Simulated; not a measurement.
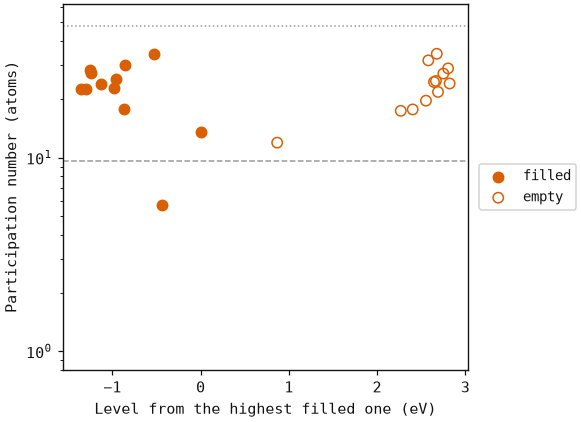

Levels near the gap of a 48-atom cell against the number of atoms over which each spreads (dotted: all atoms; dashed: a fifth of them). Host WS₂ with C on a site of W.

The material is W₁₅CS₃₂ (slab), 48 atoms in the cell.

DFT, HSE06, PAW, plane waves, one k point, Γ.

### Which of these levels are localised (under the dashed line)?

1 of the 24 levels shown spreads over less than a fifth of the cell: −0.44 eV (filled, over about 6 atoms, mostly S).

### How far apart are the highest filled and the lowest empty level?

The lowest empty level lies 0.87 eV above the highest filled one.

One k point in a finite cell, so levels carry errors of tenths of an eV.

Cost: the HSE06 single point behind this (48 atoms in its input) took 7 min (wall time) on 7 threads of Arm Neoverse V2. The host was shared with other jobs. The program was a development build.
